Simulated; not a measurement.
# STM images of Fe(111)

Constant-current images of Fe(111), simulated with PBE-D3(BJ), 18 × 18 k-points in the plane, at a sample bias of −2 V and +2 V. Heights count from the topmost atom.

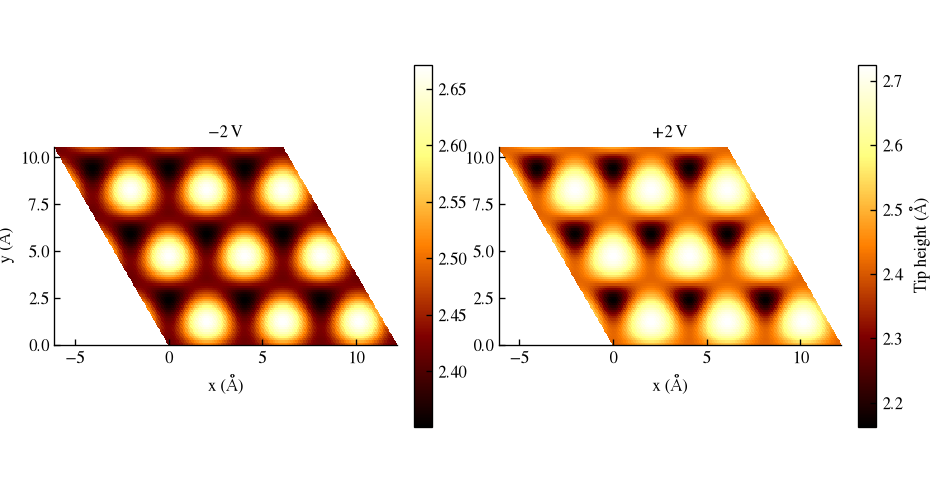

At −2 V, where electrons tunnel out of filled states of the sample, the tip stands highest over an Fe atom of the outermost layer, and its height varies by 0.32 Å. At +2 V, where electrons tunnel into empty states of the sample, the tip stands highest over an Fe atom of the outermost layer, and its height varies by 0.56 Å. Both polarities show the maximum at the same kind of site. The images rest on the density of states at the tip's centre (Tersoff–Hamann), without a real tip's shape or forces.

The run (SCF and DOS, PBE-D3(BJ), spin-polarised, Fe, 11 atoms, k-mesh 18×18×1, cutoff 420 eV) took 1.9 min on 8 threads of Intel Xeon at 2.60GHz (Ice Lake), shared host.
